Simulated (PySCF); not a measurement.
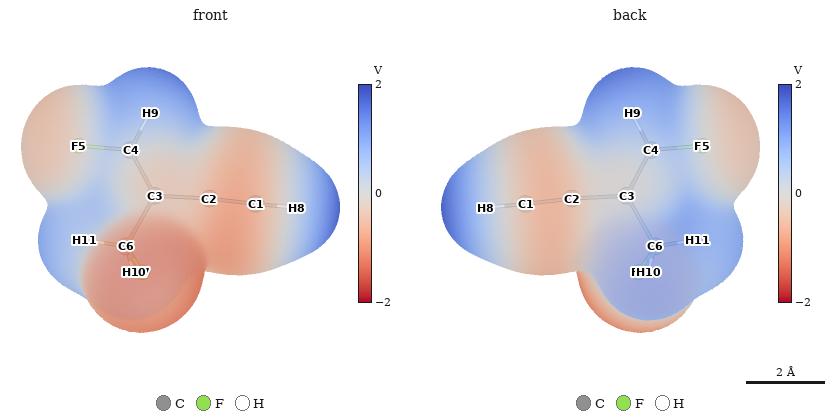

*C5H4F2 (SMILES C#C/C(=C/F)CF). The electrostatic potential painted on the density surface at 0.002 e/bohr³, seen from the front and from behind; red is negative and blue positive.*

Geometry: GFN2-xTB, NEB image 0 of 0 to 8.

Theory: PySCF 2.14.0, PBE0/pcSseg-1, SCF density, gas phase, non-relativistic.

| atom | x (Å) | y (Å) | z (Å) |
| --- | --- | --- | --- |
| C | 2.3413 | -0.7742 | -0.0184 |
| C | 1.2556 | -0.2653 | -0.0718 |
| C | -0.0605 | 0.2495 | -0.1264 |
| C | -0.2680 | 1.5631 | -0.1942 |
| F | -1.4987 | 2.0890 | -0.2531 |
| C | -1.1850 | -0.7541 | -0.1032 |
| F | -1.1196 | -1.5322 | 1.0268 |
| H | 3.3013 | -1.1943 | 0.0292 |
| H | 0.5083 | 2.3131 | -0.2228 |
| H | -1.1113 | -1.4382 | -0.9576 |
| H | -2.1580 | -0.2536 | -0.0946 |

**Where is the surface potential most negative and most positive?**

The most negative region (about −1.2 V) lies over F7, the most positive (about +1.7 V) over H8.

**How polar is the molecule by this calculation?**

Its dipole moment is 1.85 D.

Timing: the PBE0/pcSseg-1 NMR shielding run behind this (11 atoms in its input) took 30 s of wall time on one thread of AMD EPYC, with a peak memory of 0.73 GiB. The host was shared, so the time is rough.
